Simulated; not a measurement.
## Geometry relaxation of MoS₂ (part 1 of 2)

The run: geometry relaxation of MoS₂ (R3m, 3 atoms in the cell). Method and program: DFT, PBE-D4, plane waves, PAW, no spin polarisation.

The structure was built on a prototype by a generator. The geometry comes from this level: PBE.

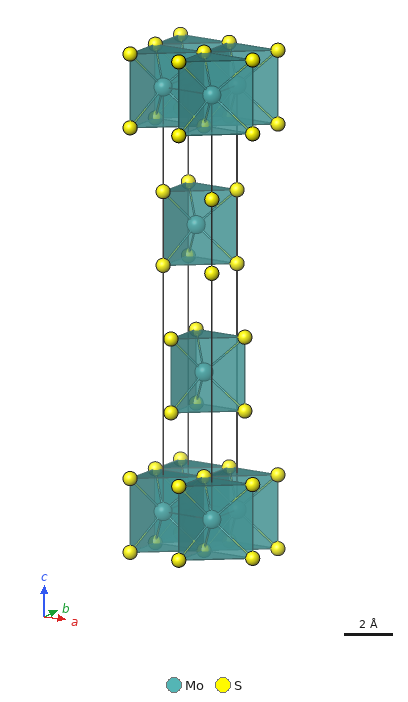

Figure 1. The starting structure (polyhedral view of the cell 3 times as large as that of the calculation, set on its symmetry axes, seen slightly off an axis; polyhedra are completed across the faces of the cell). An atom can appear more than once, as a periodic image.

Results in brief

- outcome: converged
- space group (tolerance 0.01 Å): R3m (160)
- electrons treated: 26
- free energy: −6764.0493 eV
- Fermi energy: 11.884 eV
- pressure: −0.02 GPa
- final volume: 52.12 Å³
- largest force (length of the vector) at the end: 0.004 eV/Å
- final cell: a = 6.307 Å, b = 6.307 Å, c = 6.307 Å, α = 28.99°, β = 28.99°, γ = 28.99°
- hardware: 2 threads of Arm Neoverse V1, 24 GiB of memory available, shared host
- wall time: 16 s (CPU time 32 s)
- peak memory: 0.38 GiB

Input
```yaml
crystal:
  lattice:
    - [1.5766356059, 0.9102709915, 5.9979196666]
    - [-1.5766356059, 0.9102709915, 5.9979196666]
    - [0.0, -1.820541983, 5.9979196666]
  atoms:
    - { symbol: Mo, position: [-2.77155e-05, -2.77155e-05, -2.77155e-05] }
    - { symbol: S, position: [0.4202366321, 0.4202366321, 0.4202366321] }
    - { symbol: S, position: [0.2464577501, 0.2464577501, 0.2464577501] }
kpoints:
  mp_grid: { grid: [8, 8, 8] }
hamiltonian:
  xc: pbe
  dispersion: d4
scf:
  occupations: { method: fermi_dirac, width: 0.02 }
relax:
  f_tol: 0.005
  cell: {}
```

Launched with:
```bash
dft run input.yaml --threads 2 --pin off --max-ram 2211MiB --backend cpu --events-out ev --progress --plain --runs-dir out
```

What the program printed
```
basis.fft_grid_basis auto: the FFT boxes are laid along the combinations [[1, 0, -1], [0, 1, -1], [0, 0, 1]] of the cell's own vectors, 3.153, 3.153 and 6.268 Å long. The dense box has 24×24×45 points. Along the cell's own vectors, as sized, it would have 45×45×45, 3.52 times as many. Of the 6 symmetry operations that the crystal satisfies within crystal.symmetry.tolerance (time reversal apart; of a slab, those that keep its plane) the dense box along the cell's own vectors carries 6, and the one as laid loses 4 of those. basis.fft_grid_basis: typed keeps the cell's own vectors: state it where this run's energies or levels are differenced outside the engine with another run's, or held beside a run that keeps those vectors.
Engine: dft, aarch64-unknown-linux-gnu
Pseudopotentials: kind: paw
Pseudopotential: Mo, paw, valence charge 14, recommended cutoff 420 eV (normal), Mo.paw
Pseudopotential: S, paw, valence charge 6, recommended cutoff 420 eV (normal), S.paw
Functional definition: PBE
  parameter kappa = 0.804
  parameter beta = 0.06672455060314922
  exchange = pbe_x(kappa = kappa, mu = beta*pi^2/3)
  correlation = pbe_c(beta = beta)
Crystal: 3 atoms, lattice volume = 51.648 Å³
Basis set: ecut = 420 eV, 999 PW (Γ), FFT grids on a1−a3, a2−a3, a3, exchange–correlation on 48×48×90 points (8 copies of the dense FFT grid, shifted against one another)
Bands: 17, of which v1, the nominal top of the filled ones, is band 13 counted from 1 (12 counted from 0)
Symmetry: 6 space group operations
Space group: R3m (ITA 160), of the structure as read, at distance tolerance 3.7e-5 Å
k-points: 65 of 512 (time reversal used)
Non-local potential: Mo, projectors of the file, l = 0: 3, l = 1: 2, l = 2: 2, l = 3: 1
Non-local potential: S, projectors of the file, l = 0: 2, l = 1: 2, l = 2: 2
PAW form: soft (Blöchl's): semilocal exchange-correlation on the pseudo side does not see the compensation charge
PAW one-centre angular grid: Mo, 590 points (default); XC on 64 Gauss nodes
PAW one-centre angular grid: S, 110 points (default); XC on 64 Gauss nodes
Initial density: superposition of atomic densities (neutral atoms: chi_scale 0, normalization atom), corrected by the library's trained network
Initial wavefunctions: pseudopotential atomic-orbital guess
Functional: x = pbe(κ = 0.804, μ = 0.2195149727645171), c = pbe(β = 0.06672455060314922)
SCF iter   1: F=—  HF=-6764.042455 eV  |F-HF|=—  |Δ(HF+E_count)|=         —  Δρ=5.64e-3  dr2=5.12e-3  ethr=1.77e-3  ⟨swp⟩=6.0  Hψ=6263  notcnv=0
preconditioner: auto → none  [insulator: Δε(μ)=0.889 eV  Ē_g=8.206 eV  σ=0.020 eV  W_gap=1.00  n_scr=16 (ndim 8)  ℏωp=21.9 eV  f_vac=0.008  D(μ)=0.00/eV (n_scr^D=0)  ε∞_Penn≈8.1]
SCF iter   2: F=—  HF=-6764.046661 eV  |F-HF|=—  |Δ(HF+E_count)|=   4.21e-3  Δρ=2.93e-3  dr2=1.04e-3  ethr=1.97e-5  ⟨swp⟩=2.2  Hψ=2391  notcnv=0
SCF iter   3: F=—  HF=-6764.048714 eV  |F-HF|=—  |Δ(HF+E_count)|=   2.05e-3  Δρ=7.88e-4  dr2=4.98e-4  ethr=4.01e-6  ⟨swp⟩=2.0  Hψ=1933  notcnv=0
SCF iter   4: F=—  HF=-6764.048722 eV  |F-HF|=—  |Δ(HF+E_count)|=   8.69e-6  Δρ=8.22e-5  dr2=3.38e-6  ethr=1.91e-6  ⟨swp⟩=2.0  Hψ=1560  notcnv=0
SCF iter   5: F=—  HF=-6764.048726 eV  |F-HF|=—  |Δ(HF+E_count)|=   3.45e-6  Δρ=1.52e-5  dr2=5.88e-8  ethr=1.30e-8  ⟨swp⟩=2.1  Hψ=1702  notcnv=0
SCF iter   6: F=-6764.048726 eV  HF=-6764.048726 eV  |F-HF|=8.95e-10  |Δ(HF+E_count)|=   1.33e-7  Δρ=4.17e-6  dr2=1.06e-8  ethr=2.26e-10  ⟨swp⟩=3.0  Hψ=4351  notcnv=0
SCF 1 converged in 6 iterations: F = -6764.048726 eV  dr2 = 1.06e-8
  greatest PAW one-centre occupation: 0.998 electrons in one spin orbital (limit 2), on the Mo atom at site 0 (counted from 0), in its partial waves of l = 0
relax step   1: F+E_penalty+E_count = -6764.04872588 eV  Δ(F+E_penalty+E_count) = +0.000e0 eV  max|allowed force component| = 1.383e-2 eV/Å  Δτ_max = 0.0000 Å  P = +0.377 GPa  Ω = 51.648 Å³  (6 SCF iters, dr2 threshold 1.00e-7 eV, accepted)
Crystal: 3 atoms, lattice volume = 52.509 Å³
Initial density: handed on by an earlier stage of this run
Initial wavefunctions: those handed on with the density
iter 1 solved again at ethr=8.07e-6 eV; its pass at ethr=3.10e-3 eV (dr2=2.10e-3 eV) is discarded
SCF iter   1: F=—  HF=-6764.048587 eV  |F-HF|=—  |Δ(HF+E_count)|=         —  Δρ=1.76e-3  dr2=1.88e-3  ethr=8.07e-6  ⟨swp⟩=2.0  Hψ=6947  notcnv=0
preconditioner: auto → none  [insulator: Δε(μ)=0.934 eV  Ē_g=8.174 eV  σ=0.020 eV  W_gap=1.00  n_scr=16 (ndim 8)  ℏωp=21.7 eV  f_vac=0.012  D(μ)=0.00/eV (n_scr^D=0)  ε∞_Penn≈8.1]
SCF iter   2: F=—  HF=-6764.048278 eV  |F-HF|=—  |Δ(HF+E_count)|=   3.09e-4  Δρ=9.76e-4  dr2=1.10e-3  ethr=7.22e-6  ⟨swp⟩=2.0  Hψ=1820  notcnv=0
SCF iter   3: F=—  HF=-6764.048374 eV  |F-HF|=—  |Δ(HF+E_count)|=   9.64e-5  Δρ=1.09e-3  dr2=1.69e-3  ethr=4.22e-6  ⟨swp⟩=2.0  Hψ=1782  notcnv=0
SCF iter   4: F=—  HF=-6764.048142 eV  |F-HF|=—  |Δ(HF+E_count)|=   2.32e-4  Δρ=3.45e-4  dr2=3.66e-5  ethr=4.22e-6  ⟨swp⟩=2.2  Hψ=1409  notcnv=0
SCF iter   5: F=—  HF=-6764.048115 eV  |F-HF|=—  |Δ(HF+E_count)|=   2.75e-5  Δρ=5.40e-5  dr2=1.04e-6  ethr=1.41e-7  ⟨swp⟩=2.5  Hψ=1642  notcnv=0
SCF iter   6: F=—  HF=-6764.048116 eV  |F-HF|=—  |Δ(HF+E_count)|=   6.85e-7  Δρ=3.26e-5  dr2=2.06e-6  ethr=1.15e-9  ⟨swp⟩=5.0  Hψ=4308  notcnv=0
SCF iter   7: F=-6764.048115 eV  HF=-6764.048115 eV  |F-HF|=1.84e-9  |Δ(HF+E_count)|=   3.79e-7  Δρ=3.88e-6  dr2=4.63e-9  ethr=1.15e-9  ⟨swp⟩=3.2  Hψ=4345  notcnv=0
SCF 2 converged in 7 iterations: F = -6764.048115 eV  dr2 = 4.63e-9
relax step   2: F+E_penalty+E_count = -6764.04811533 eV  Δ(F+E_penalty+E_count) = +6.105e-4 eV  max|allowed force component| = 8.489e-2 eV/Å  Δτ_max = 0.0209 Å  P = -0.189 GPa  Ω = 52.509 Å³  energy of the carried Pulay correction = -1.021e-4 eV  (7 SCF iters, dr2 threshold 3.00e-7 eV, rejected (line search))
Crystal: 3 atoms, lattice volume = 52.006 Å³
iter 1 solved again at ethr=3.02e-6 eV; its pass at ethr=3.10e-3 eV (dr2=7.86e-4 eV) is discarded
SCF iter   1: F=—  HF=-6764.049433 eV  |F-HF|=—  |Δ(HF+E_count)|=         —  Δρ=1.05e-3  dr2=7.11e-4  ethr=3.02e-6  ⟨swp⟩=2.0  Hψ=6713  notcnv=0
preconditioner: auto → none  [insulator: Δε(μ)=0.898 eV  Ē_g=8.192 eV  σ=0.020 eV  W_gap=1.00  n_scr=16 (ndim 8)  ℏωp=21.8 eV  f_vac=0.008  D(μ)=0.00/eV (n_scr^D=0)  ε∞_Penn≈8.1]
SCF iter   2: F=—  HF=-6764.049276 eV  |F-HF|=—  |Δ(HF+E_count)|=   1.57e-4  Δρ=4.68e-4  dr2=1.44e-4  ethr=2.74e-6  ⟨swp⟩=2.0  Hψ=1560  notcnv=0
SCF iter   3: F=—  HF=-6764.049259 eV  |F-HF|=—  |Δ(HF+E_count)|=   1.66e-5  Δρ=2.58e-4  dr2=2.41e-5  ethr=5.55e-7  ⟨swp⟩=2.0  Hψ=1460  notcnv=0
SCF iter   4: F=—  HF=-6764.049248 eV  |F-HF|=—  |Δ(HF+E_count)|=   1.18e-5  Δρ=2.76e-5  dr2=6.98e-7  ethr=9.26e-8  ⟨swp⟩=2.1  Hψ=1685  notcnv=0
SCF iter   5: F=—  HF=-6764.049246 eV  |F-HF|=—  |Δ(HF+E_count)|=   1.56e-6  Δρ=3.64e-6  dr2=5.53e-9  ethr=2.69e-9  ⟨swp⟩=2.4  Hψ=1641  notcnv=0
SCF iter   6: F=—  HF=-6764.049246 eV  |F-HF|=—  |Δ(HF+E_count)|=   3.02e-9  Δρ=4.35e-7  dr2=5.99e-11  ethr=2.13e-11  ⟨swp⟩=2.0  Hψ=1868  notcnv=0
SCF iter   7: F=-6764.049246 eV  HF=-6764.049246 eV  |F-HF|=5.46e-12  |Δ(HF+E_count)|=  2.82e-11  Δρ=1.04e-7  dr2=6.31e-12  ethr=1.00e-12  ⟨swp⟩=6.1  Hψ=5200  notcnv=0
SCF 3 converged in 7 iterations: F = -6764.049246 eV  dr2 = 6.31e-12
relax step   3: F+E_penalty+E_count = -6764.04924615 eV  Δ(F+E_penalty+E_count) = -5.203e-4 eV  max|allowed force component| = 3.791e-3 eV/Å  Δτ_max = 0.0081 Å  P = +0.060 GPa  Ω = 52.006 Å³  energy of the carried Pulay correction = -4.269e-5 eV  (7 SCF iters, accepted)
Crystal: 3 atoms, lattice volume = 52.103 Å³
iter 1 solved again at ethr=1.34e-7 eV; its pass at ethr=3.10e-3 eV (dr2=3.49e-5 eV) is discarded
SCF iter   1: F=—  HF=-6764.049301 eV  |F-HF|=—  |Δ(HF+E_count)|=         —  Δρ=2.56e-4  dr2=2.88e-5  ethr=1.34e-7  ⟨swp⟩=3.1  Hψ=7094  notcnv=0
preconditioner: auto → none  [insulator: Δε(μ)=0.914 eV  Ē_g=8.188 eV  σ=0.020 eV  W_gap=1.00  n_scr=16 (ndim 8)  ℏωp=21.8 eV  f_vac=0.010  D(μ)=0.00/eV (n_scr^D=0)  ε∞_Penn≈8.1]
SCF iter   2: F=—  HF=-6764.049280 eV  |F-HF|=—  |Δ(HF+E_count)|=   2.15e-5  Δρ=1.19e-4  dr2=9.14e-6  ethr=1.11e-7  ⟨swp⟩=2.0  Hψ=1514  notcnv=0
SCF iter   3: F=—  HF=-6764.049279 eV  |F-HF|=—  |Δ(HF+E_count)|=   4.16e-7  Δρ=4.04e-5  dr2=1.00e-6  ethr=3.52e-8  ⟨swp⟩=2.3  Hψ=1527  notcnv=0
iter 4 did not close the SCF: its close was put off for the readings that it lacked (scf_convergence_deferred on its scf_iter line)
SCF iter   4: F=-6764.049279 eV  HF=-6764.049279 eV  |F-HF|=1.96e-8  |Δ(HF+E_count)|=   1.88e-7  Δρ=8.39e-6  dr2=4.06e-8  ethr=3.85e-9  ⟨swp⟩=2.0  Hψ=1613  notcnv=0
iter 5 did not close the SCF: its close was put off for the readings that it lacked (scf_convergence_deferred on its scf_iter line)
SCF iter   5: F=-6764.049279 eV  HF=-6764.049279 eV  |F-HF|=9.91e-11  |Δ(HF+E_count)|=  5.64e-11  Δρ=1.35e-6  dr2=5.17e-10  ethr=1.56e-10  ⟨swp⟩=2.4  Hψ=1567  notcnv=0
SCF iter   6: F=-6764.049279 eV  HF=-6764.049279 eV  |F-HF|=1.82e-11  |Δ(HF+E_count)|=  2.83e-10  Δρ=3.01e-7  dr2=1.54e-11  ethr=1.99e-12  ⟨swp⟩=1.8  Hψ=3192  notcnv=0
SCF 4 converged in 6 iterations: F = -6764.049279 eV  dr2 = 1.54e-11
relax step   4: F+E_penalty+E_count = -6764.04927922 eV  Δ(F+E_penalty+E_count) = -3.307e-5 eV  max|allowed force component| = 4.582e-3 eV/Å  Δτ_max = 0.0027 Å  P = +0.016 GPa  Ω = 52.103 Å³  energy of the carried Pulay correction = -5.417e-5 eV  (6 SCF iters, dr2 threshold 5.75e-8 eV, accepted)
Crystal: 3 atoms, lattice volume = 52.122 Å³
iter 1 solved again at ethr=6.30e-9 eV; its pass at ethr=3.10e-3 eV (dr2=1.64e-6 eV) is discarded
```
